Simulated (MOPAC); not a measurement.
## Property calculation of CH3BCl2OSi (part 1 of 2)

- system: CH3BCl2OSi, SMILES OB1[SiH2]C1(Cl)Cl
- method: PM6-D3, closed shell, dispersion D3, COSMO solvent water (MOPAC 23.2.5)

The geometry was optimised with PM6-D3.

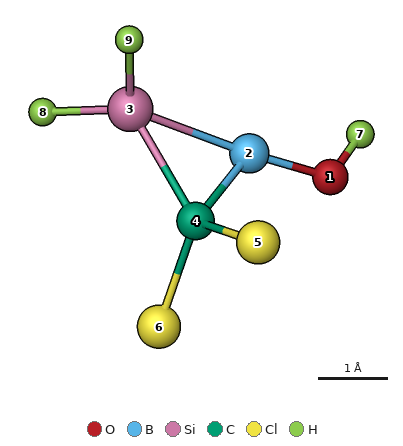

The structure (ball-and-stick view, seen at a tilt; atoms are numbered from 1 in the order of the input). Bond lengths as drawn: B–C 1.65 Å, B–O 1.33 Å, B–Si 2.00 Å, C–Cl 1.76 Å, C–Si 1.90 Å, H–O 0.98 Å and H–Si 1.48 Å.

**Input (job.mop)**
```
CHARGE=0 DENSITY EPS=78.4 PL SINGLET 1SCF DISP PM6-D3 AUX(PRECISION=9) THREADS=1
PM6-D3 properties
OB1[SiH2]C1(Cl)Cl
O      1.934079 1    -0.249126 1    -0.885348 1
B      0.842654 1    -0.237636 1    -0.118562 1
Si    -0.749727 1    -0.337451 1     1.087078 1
C     -0.535601 1     0.523849 1    -0.598411 1
Cl    -1.221141 1    -0.119880 1    -2.082749 1
Cl    -0.390277 1     2.268751 1    -0.750978 1
H      2.724431 1    -0.727894 1    -0.567219 1
H     -0.884845 1     0.496443 1     2.297944 1
H     -1.576674 1    -1.559765 1     1.147272 1
```

Command:
```bash
mopac job.mop
```

**Log**
```
MOPAC v23.2.5
PM6-D3 CALCULATION RESULTS

 *  PM6-D3     - CORRECT DISPERSION USING D3 METHOD
 *  SINGLET    - SPIN STATE DEFINED AS A SINGLET
 *
 *
 *
 *                 CHARGE ON SYSTEM = 0
 *
 *
 *
 *  EPS=78.4   - USE COSMO IMPLICIT SOLVATION MODEL
 *  1SCF       - DO 1 SCF AND THEN STOP
 *  THREADS=1  - MULTI-THREADING NOT USED
 *  AUX        - OUTPUT AUXILIARY INFORMATION
 *  DENSITY    - FINAL DENSITY MATRIX TO BE PRINTED
 *  DISP       - PRINT DISPERSION AND HYDROGEN BOND ENERGIES
 *  PL         - MONITOR CONVERGENCE IN DENSITY MATRIX
CHARGE=0 DENSITY EPS=78.4 PL SINGLET 1SCF DISP PM6-D3 AUX(PRECISION=9) THREADS=1
 PM6-D3 properties
 OB1[SiH2]C1(Cl)Cl
   ATOM   CHEMICAL          X               Y               Z
  NUMBER   SYMBOL      (ANGSTROMS)     (ANGSTROMS)     (ANGSTROMS)

     1       O          1.93407900  *  -0.24912600  *  -0.88534800  *
     2       B          0.84265400  *  -0.23763600  *  -0.11856200  *
     3      Si         -0.74972700  *  -0.33745100  *   1.08707800  *
     4       C         -0.53560100  *   0.52384900  *  -0.59841100  *
     5      Cl         -1.22114100  *  -0.11988000  *  -2.08274900  *
     6      Cl         -0.39027700  *   2.26875100  *  -0.75097800  *
     7       H          2.72443100  *  -0.72789400  *  -0.56721900  *
     8       H         -0.88484500  *   0.49644300  *   2.29794400  *
     9       H         -1.57667400  *  -1.55976500  *   1.14727200  *

          CARTESIAN COORDINATES

    NO.       ATOM           X           Y           Z

     1         O          1.9341     -0.2491     -0.8853
     2         B          0.8427     -0.2376     -0.1186
     3        Si         -0.7497     -0.3375      1.0871
     4         C         -0.5356      0.5238     -0.5984
     5        Cl         -1.2211     -0.1199     -2.0827
     6        Cl         -0.3903      2.2688     -0.7510
     7         H          2.7244     -0.7279     -0.5672
     8         H         -0.8848      0.4964      2.2979
     9         H         -1.5767     -1.5598      1.1473

           Empirical Formula: C H3 O B Si Cl2  =     9 atoms

      MOLECULAR POINT GROUP   :   C1

 SINGLET STATE CALCULATION

      RHF CALCULATION, NO. OF DOUBLY OCCUPIED LEVELS = 17

 ITERATION   1 PLS= 0.100E+01 0.000E+00 ENERGY     3330.129976 DELTAE 3230.1299761
 ITERATION   2 PLS= 0.112E+01 0.000E+00 ENERGY       35.579049 DELTAE-3294.5509274
 ITERATION   3 PLS= 0.731E-01 0.000E+00 ENERGY        4.154973 DELTAE  -31.4240755
 ITERATION   4 PLS= 0.441E-01 0.000E+00 ENERGY      -65.218417 DELTAE  -69.3733906
 ITERATION   5 PLS= 0.168E-01 0.000E+00 ENERGY      -24.370948 DELTAE   40.8474693
 ITERATION   6 PLS= 0.278E-01 0.000E+00 ENERGY      -27.212355 DELTAE   -2.8414072
 ITERATION   7 PLS= 0.178E-01 0.000E+00 ENERGY      -31.963140 DELTAE   -4.7507853
 ITERATION   8 PLS= 0.565E-02 0.000E+00 ENERGY      -28.734433 DELTAE    3.2287078
 ITERATION   9 PLS= 0.337E-02 0.000E+00 ENERGY      -28.754849 DELTAE   -0.0204165
 ITERATION  10 PLS= 0.194E-02 0.000E+00 ENERGY      -28.771186 DELTAE   -0.0163372
 ITERATION  11 PLS= 0.256E-03 0.000E+00 ENERGY      -28.762922 DELTAE    0.0082642
 ITERATION  12 PLS= 0.198E-03 0.000E+00 ENERGY      -28.763023 DELTAE   -0.0001007
 ITERATION  13 PLS= 0.169E-03 0.000E+00 ENERGY      -28.763370 DELTAE   -0.0003473
 ITERATION  14 PLS= 0.488E-04 0.000E+00 ENERGY      -28.763116 DELTAE    0.0002543
 ITERATION   1 PLS= 0.227E-04 0.000E+00 ENERGY      -36.208168 DELTAE -136.2081677
 ITERATION   2 PLS= 0.281E-01 0.000E+00 ENERGY      -37.387466 DELTAE   -1.1792983
 ITERATION   3 PLS= 0.110E-01 0.000E+00 ENERGY      -37.668449 DELTAE   -0.2809833
 ITERATION   4 PLS= 0.656E-02 0.000E+00 ENERGY      -37.983596 DELTAE   -0.3151464
 ITERATION   5 PLS= 0.273E-02 0.000E+00 ENERGY      -37.823572 DELTAE    0.1600236
 ITERATION   6 PLS= 0.219E-02 0.000E+00 ENERGY      -37.826943 DELTAE   -0.0033711
 ITERATION   7 PLS= 0.169E-02 0.000E+00 ENERGY      -37.843117 DELTAE   -0.0161741
 ITERATION   8 PLS= 0.201E-03 0.000E+00 ENERGY      -37.831122 DELTAE    0.0119956
 ITERATION   9 PLS= 0.124E-03 0.000E+00 ENERGY      -37.831145 DELTAE   -0.0000237

 -------------------------------------------------------------------------------
 CHARGE=0 DENSITY EPS=78.4 PL SINGLET 1SCF DISP PM6-D3 AUX(PRECISION=9) THREADS=1
 PM6-D3 properties
 OB1[SiH2]C1(Cl)Cl

     1SCF WAS SPECIFIED, SO BFGS WAS NOT USED
     SCF FIELD WAS ACHIEVED

                              PM6-D3 CALCULATION

          FINAL HEAT OF FORMATION =        -37.83118 KCAL/MOL =    -158.28565 KJ/MOL

          TOTAL ENERGY            =     -25165.11906 KCAL/MOL = ELECTRONIC ENERGY + CORE-CORE REPULSION + SOLVATION ENERGY
          ENERGY OF ATOMS         =      25129.62446 KCAL/MOL
                              SUM =        -35.49460 KCAL/MOL
          DISPERSION ENERGY       =         -2.33600 KCAL/MOL
          H-BOND ENERGY           =         -0.00059 KCAL/MOL
                              SUM =        -37.83118 KCAL/MOL = FINAL HEAT OF FORMATION

          VAN DER WAALS AREA      =        151.19 SQUARE ANGSTROMS

          TOTAL ENERGY            =      -1091.26285 EV
          ELECTRONIC ENERGY       =       -884.61407 EV
          CORE-CORE REPULSION     =       -206.64878 EV

          DIELECTRIC ENERGY       =         -0.48276 EV
          COSMO AREA              =        151.19 SQUARE ANGSTROMS
          COSMO VOLUME            =        151.12 CUBIC ANGSTROMS

          IONIZATION POTENTIAL    =          8.404929 EV
          HOMO LUMO ENERGIES (EV) =         -8.405 -0.604
          NO. OF FILLED LEVELS    =         17
          MOLECULAR WEIGHT        =        140.8356         POINT GROUP:  C1

          MOLECULAR DIMENSIONS (Angstroms)

            Atom       Atom       Distance
            H     8    H     7     4.76813
            H     9   Cl     6     4.30744
           Cl     5    H     8     3.57839

          SCF CALCULATIONS        =          2

          WALL-CLOCK TIME         =      0.031 SECONDS
          COMPUTATION TIME        =      0.031 SECONDS

   ATOM   CHEMICAL          X               Y               Z
  NUMBER   SYMBOL      (ANGSTROMS)     (ANGSTROMS)     (ANGSTROMS)

     1       O          1.93407900  *  -0.24912600  *  -0.88534800  *
     2       B          0.84265400  *  -0.23763600  *  -0.11856200  *
     3      Si         -0.74972700  *  -0.33745100  *   1.08707800  *
     4       C         -0.53560100  *   0.52384900  *  -0.59841100  *
     5      Cl         -1.22114100  *  -0.11988000  *  -2.08274900  *
     6      Cl         -0.39027700  *   2.26875100  *  -0.75097800  *
     7       H          2.72443100  *  -0.72789400  *  -0.56721900  *
     8       H         -0.88484500  *   0.49644300  *   2.29794400  *
     9       H         -1.57667400  *  -1.55976500  *   1.14727200  *

                             CARTESIAN COORDINATES

   1    O        1.934079000    -0.249126000    -0.885348000
   2    B        0.842654000    -0.237636000    -0.118562000
   3   Si       -0.749727000    -0.337451000     1.087078000
   4    C       -0.535601000     0.523849000    -0.598411000
   5   Cl       -1.221141000    -0.119880000    -2.082749000
   6   Cl       -0.390277000     2.268751000    -0.750978000
   7    H        2.724431000    -0.727894000    -0.567219000
   8    H       -0.884845000     0.496443000     2.297944000
   9    H       -1.576674000    -1.559765000     1.147272000

           Empirical Formula: C H3 O B Si Cl2  =     9 atoms

      MOLECULAR POINT GROUP   :   C1

                  EIGENVALUES
 -30.80710 -27.57781 -26.26126 -23.23958 -19.80736 -17.87875 -15.53415 -15.04442
 -14.56583 -13.72136 -13.25001 -11.79861 -11.37332 -11.35722 -10.90628  -9.56287
  -8.40493  -0.60385  -0.48184  -0.06268   0.83302   0.93886   0.99694   1.70252
   1.83759   2.02388   2.67793   3.12315   3.76948   4.29032   4.48373   5.45146
  88.21515  88.23998  88.48553  88.98310  89.01467  89.42679  89.43589  89.59875
  90.04892  90.14687

              NET ATOMIC CHARGES AND DIPOLE CONTRIBUTIONS

  ATOM NO.   TYPE          CHARGE      No. of ELECS.   s-Pop       p-Pop       d-Pop
    1          O          -0.458841        6.4588     1.70405     4.75479
    2          B           0.136884        2.8631     1.16228     1.70083
    3         Si           0.443440        3.5566     1.24581     1.80739     0.50336
    4          C          -0.261129        4.2611     1.23403     3.02710
    5         Cl          -0.161865        7.1619     1.98888     5.16682     0.00616
    6         Cl          -0.161054        7.1611     1.98887     5.16605     0.00613
    7          H           0.386236        0.6138     0.61376
    8          H           0.039107        0.9609     0.96089
    9          H           0.037222        0.9628     0.96278
 DIPOLE           X         Y         Z       TOTAL
 POINT-CHG.     1.224    -4.181     6.724     8.012
 HYBRID         0.455     0.953    -1.985     2.248
 SUM            1.679    -3.228     4.739     5.975

                     DENSITY MATRIX IS

               S  O  1   PX  O  1   PY  O  1   PZ  O  1    S  B  2   PX  B  2
 ------------------------------------------------------------------------------
  S  O    1   1.704047
 PX  O    1   0.031061   1.393459
 PY  O    1   0.123950   0.120100   1.684500
 PZ  O    1  -0.252931   0.030803   0.023710   1.676834
  S  B    2   0.212883  -0.352344  -0.000526   0.262284   1.162283
 PX  B    2   0.349471  -0.291937   0.089939   0.514365  -0.104560   0.601772
 PY  B    2   0.017444   0.138937   0.530674   0.136753  -0.084521  -0.083029
 PZ  B    2  -0.284831   0.426543   0.171071   0.032799   0.228942  -0.078596
  S Si    3   0.041785  -0.001778   0.031920  -0.054405   0.266359  -0.112429
 PX Si    3   0.023444   0.042253   0.049036  -0.109958   0.531575  -0.105905
 PY Si    3   0.010176  -0.017775   0.007380   0.045488  -0.114618   0.019314
 PZ Si    3  -0.033356   0.024047  -0.000279   0.007474  -0.123092   0.075168
 X2 Si    3  -0.005262   0.029816   0.028121  -0.048106   0.185930  -0.036601
 XZ Si    3   0.020456  -0.024877   0.015067   0.020901  -0.139272   0.098351
 Z2 Si    3  -0.001098  -0.019405  -0.040846   0.029461  -0.097728  -0.029722
 YZ Si    3  -0.006595  -0.001283  -0.018968  -0.027503   0.046588   0.007241
 XY Si    3  -0.010425   0.013945   0.019002   0.046628  -0.049425  -0.027961
  S  C    4  -0.014573   0.005986  -0.037453   0.069268   0.083000  -0.296177
 PX  C    4  -0.061936   0.052836  -0.022475  -0.002355   0.409150  -0.393919
 PY  C    4   0.007606  -0.006670   0.010002  -0.021228  -0.110524   0.205530
 PZ  C    4   0.026383  -0.022781  -0.010449   0.035819  -0.058585  -0.040724
  S Cl    5   0.000304   0.001174   0.003198  -0.000637   0.001615   0.004069
 PX Cl    5   0.002033   0.008923   0.032503   0.016485  -0.054777   0.029810
 PY Cl    5  -0.001407   0.003043  -0.002017  -0.009002   0.031727  -0.002569
 PZ Cl    5  -0.006716   0.030455   0.049981   0.005019   0.049673  -0.014533
 X2 Cl    5   0.006628  -0.006816  -0.000896  -0.004167   0.008949  -0.005013
 XZ Cl    5   0.003516  -0.005823  -0.002538  -0.000520   0.018569  -0.014580
 Z2 Cl    5  -0.002828   0.001987  -0.000644   0.004099   0.000426  -0.007581
 YZ Cl    5  -0.000151   0.000701   0.001974   0.001602  -0.003609  -0.000110
 XY Cl    5  -0.000999   0.001822   0.004201   0.001212   0.000947  -0.002914
  S Cl    6   0.000394  -0.000772  -0.001448  -0.003003   0.001571   0.003429
 PX Cl    6   0.005266  -0.014524  -0.016112   0.001238  -0.075144   0.059463
 PY Cl    6   0.003155   0.010702   0.044204   0.042368  -0.023521  -0.050328
 PZ Cl    6  -0.002638  -0.003910  -0.018915  -0.015302   0.017448   0.009507
 X2 Cl    6   0.000639   0.001635   0.002376  -0.001047  -0.009649   0.013185
 XZ Cl    6  -0.000951   0.001048   0.000845   0.002218   0.004233  -0.000823
 Z2 Cl    6  -0.003760   0.002668  -0.003604  -0.001668  -0.005918   0.004804
 YZ Cl    6   0.000372  -0.000780  -0.001011  -0.003492  -0.003903   0.004087
 XY Cl    6  -0.006004   0.003328  -0.008211  -0.001033  -0.016444   0.006383
  S  H    7   0.407403   0.638745  -0.407240   0.296230   0.008357   0.000194
  S  H    8   0.004093  -0.023415  -0.031445   0.026281  -0.074303   0.008271
  S  H    9   0.003524  -0.008291   0.006793   0.045660  -0.074769  -0.008223

              PY  B  2   PZ  B  2    S Si  3   PX Si  3   PY Si  3   PZ Si  3
```
